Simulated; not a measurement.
# C5H12S (3-Methyl-1-butanethiol) at B3LYP/6-31G(d) (Cartesian functions)

Aim: the energy change on altering one bond length of C5H12S (3-Methyl-1-butanethiol) at B3LYP/6-31G* (Cartesian functions), from 2 runs. 

The results are computed with an electronic-structure code.

31 further runs of the same task are left out: 31 set aside as unsound or not needed. Runs told in other sessions of the task aren't counted.

## Step 1: The structure to begin with

C5H12S: 18 atoms, total charge 0, spin state singlet. SMILES: `CC(C)CCS`. The shape is that of a PBE0-D4/def2-TZVP optimisation. This is one conformer, not always the lowest.

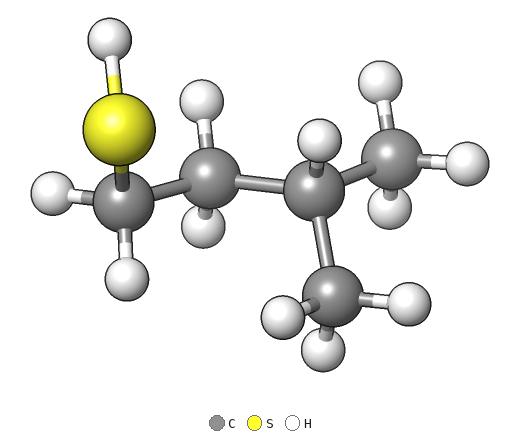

The structure, seen from a chosen angle (carbon grey, sulfur yellow, hydrogen white).

## Step 2: The energy at B3LYP/6-31G(d) (Cartesian functions)

File in.yaml:

```yaml
crystal:
  periodic: [false, false, false]
  atoms:
    - symbol: C
      position_ang: [0.561390, -0.683430, 1.839870]
    - symbol: C
      position_ang: [-0.177310, -0.098980, 0.645160]
    - symbol: C
      position_ang: [-1.360740, -0.974080, 0.260000]
    - symbol: C
      position_ang: [0.790510, 0.102070, -0.516320]
    - symbol: C
      position_ang: [0.211800, 0.740710, -1.767020]
    - symbol: S
      position_ang: [-0.522930, 2.381780, -1.526760]
    - symbol: H
      position_ang: [-0.102530, -0.789750, 2.701290]
    - symbol: H
      position_ang: [0.961460, -1.675480, 1.605660]
    - symbol: H
      position_ang: [1.400210, -0.049490, 2.139550]
    - symbol: H
      position_ang: [-0.563890, 0.886970, 0.927390]
    - symbol: H
      position_ang: [-2.012760, -1.144440, 1.120120]
    - symbol: H
      position_ang: [-1.971030, -0.519080, -0.523210]
    - symbol: H
      position_ang: [-1.023260, -1.952410, -0.098940]
    - symbol: H
      position_ang: [1.208140, -0.873100, -0.802800]
    - symbol: H
      position_ang: [1.638410, 0.705870, -0.172380]
    - symbol: H
      position_ang: [0.970930, 0.807300, -2.548080]
    - symbol: H
      position_ang: [-0.604750, 0.140230, -2.174440]
    - symbol: H
      position_ang: [0.596370, 2.995330, -1.109050]
basis:
  gaussian:
    orbitals: "6-31G*"
hamiltonian:
  xc: {name: B3LYP}
accuracy: high
output:
  orbitals: {seedname: orbitals}
```

The run is started by

```bash
$ dft run in.yaml --threads 1 --pin off --max-ram 3480MiB --events-out events.jsonl --progress --plain --runs-dir runs
```

The program printed:

```text
Warning: RAYON_NUM_THREADS=1 ignored (pool sized by the plan → 1); use --threads N
Functional definition: B3LYP
  name "B3LYP"
  parameter a0 = 0.2
  parameter ax = 0.72
  parameter ac = 0.81
  exchange = (1 - a0 - ax)*slater_x + ax*b88_x + a0*exact_x
  correlation = (1 - ac)*vwn_rpa_c + ac*lyp_c
2927 factors; integrals over basis functions are off by at most 4.1e-9 eV
mean field evaluation 1: about -16207.0828 eV, gradient 6.2e1 eV
mean field evaluation 2: about -16202.1906 eV, gradient 7.5e1 eV
mean field evaluation 4: about -16216.3963 eV, gradient 2.7e0 eV
mean field evaluation 8: about -16216.6969 eV, gradient 2.1e-1 eV
mean field evaluation 16: about -16216.6970 eV, gradient 1.3e-4 eV
mean field -16216.69702251 eV, -595.9526235053 hartree, gradient 9.7e-8 eV, S^2 0.000000; 0 other end points of the search recorded, 0 dependent functions left out
reference -16216.69706638 eV, -595.9526251175 hartree; 29, 29 occupied and 89, 89 virtual orbitals, 2927 factors
Total energy: -16216.69706638 eV, -595.9526251175 hartree
```

It took 20 s on 1 thread of Arm Neoverse V1, shared host; peak memory 0.54 GiB.

## Step 3: The distorted shape at the same level

File input.yaml:

```yaml
crystal:
  periodic: [false, false, false]
  atoms:
    - symbol: C
      position_ang: [0.969674, -0.383184, 2.043584]
    - symbol: C
      position_ang: [0.230974, 0.201266, 0.848874]
    - symbol: C
      position_ang: [-0.952456, -0.673834, 0.463714]
    - symbol: C
      position_ang: [1.198794, 0.402316, -0.312606]
    - symbol: C
      position_ang: [0.620084, 1.040956, -1.563306]
    - symbol: S
      position_ang: [-0.114646, 2.682026, -1.323046]
    - symbol: H
      position_ang: [0.305754, -0.489504, 2.905004]
    - symbol: H
      position_ang: [1.369744, -1.375234, 1.809374]
    - symbol: H
      position_ang: [1.808494, 0.250756, 2.343264]
    - symbol: H
      position_ang: [-0.155606, 1.187216, 1.131104]
    - symbol: H
      position_ang: [-1.604476, -0.844194, 1.323834]
    - symbol: H
      position_ang: [-1.562746, -0.218834, -0.319496]
    - symbol: H
      position_ang: [-0.614976, -1.652164, 0.104774]
    - symbol: H
      position_ang: [1.616424, -0.572854, -0.599086]
    - symbol: H
      position_ang: [2.046694, 1.006116, 0.031334]
    - symbol: H
      position_ang: [1.379214, 1.107546, -2.344366]
    - symbol: H
      position_ang: [-0.604750, 0.140230, -2.174440]
    - symbol: H
      position_ang: [1.004654, 3.295576, -0.905336]
basis:
  gaussian:
    orbitals: "6-31G*"
magnetization:
  spin_polarized: false
hamiltonian:
  xc: {name: B3LYP}
accuracy: high
output: {orbitals: {seedname: orbitals}}
```

The run is started by

```bash
$ dft run input.yaml --threads 1 --pin off --max-ram 3480MiB --events-out events.jsonl --progress --plain --runs-dir runs
```

The program printed, cut to the lines that bear on the results:

```text
Warning: RAYON_NUM_THREADS=1 ignored (pool sized by the plan → 1); use --threads N
[... 7 set-up lines as earlier in the session ...]
2937 factors; integrals over basis functions are off by at most 8.1e-9 eV
mean field evaluation 1: about -16205.0208 eV, gradient 6.1e1 eV
mean field evaluation 2: about -16198.3288 eV, gradient 7.8e1 eV
mean field evaluation 4: about -16214.3934 eV, gradient 4.1e0 eV
mean field evaluation 8: about -16214.7067 eV, gradient 3.0e-1 eV
mean field evaluation 16: about -16214.7070 eV, gradient 6.4e-5 eV
mean field -16214.70696309 eV, -595.8794901705 hartree, gradient 2.0e-8 eV, S^2 0.000000; 0 other end points of the search recorded, 0 dependent functions left out
reference -16214.70700790 eV, -595.8794918171 hartree; 29, 29 occupied and 89, 89 virtual orbitals, 2937 factors
Total energy: -16214.70700790 eV, -595.8794918171 hartree
```

It took 20 s on 1 thread of Arm Neoverse V1, shared host; peak memory 0.55 GiB.

## Step 4: Summary of results

At B3LYP/6-31G* (Cartesian functions):

| quantity | value |
| --- | --- |
| first shape: total energy | -595.95263 Eh |
| first shape: HOMO energy | -6.33 eV |
| first shape: LUMO energy | 0.90 eV |
| first shape: HOMO–LUMO gap | 7.23 eV |
| distorted shape: total energy | -595.87949 Eh |
| distorted shape: HOMO energy | -6.43 eV |
| distorted shape: LUMO energy | -0.37 eV |
| distorted shape: HOMO–LUMO gap | 6.07 eV |
| energy change with the C5–H17 bond stretched from 1.092 to 1.639 Å | 1.990 eV |

What this shows: With the C5–H17 bond stretched from 1.092 to 1.639 Å the energy rises by 1.99 eV (46 kcal/mol). The first shape isn't relaxed at this level, so the change isn't measured from a minimum.
